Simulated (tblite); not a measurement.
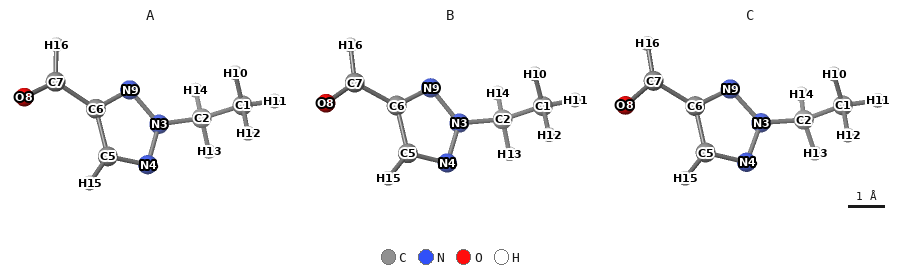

3 geometries from one relaxation of C$_{5}$H$_{7}$N$_{3}$O, in shuffled order. A ball-and-stick model, seen at a tilt.

These are results of GFN2-xTB geometry optimisation, gas phase in tblite 0.8.0, not measurements. 

Q: Put them in the order of the run, from the start to the converged end.

A: C, B, A. They are steps 0, 8, 36, at +0.725 eV, +0.057 eV relative to the last. The atom that moves furthest after the best rigid fit is H16 (0.30 Å). Largest moves by element: H 0.30 Å, O 0.24 Å, C 0.13 Å, N 0.08 Å. Near-neighbour distances that change, for instance: C7–O8 1.276 → 1.205 Å, C5–C6 1.367 → 1.410 Å, N4–C5 1.355 → 1.319 Å, C1–H10 1.120 → 1.087 Å. Among the angles between lasting bonds that change: C6–C7–H16 122.5° → 112.8°, C6–C7–O8 115.5° → 125.1°, N3–C2–H13 114.5° → 107.5°. After 36 geometry steps the energy has fallen by 0.725 eV. Cost: 0.22 s on 1 thread of Arm Neoverse V1, with other jobs on the host.
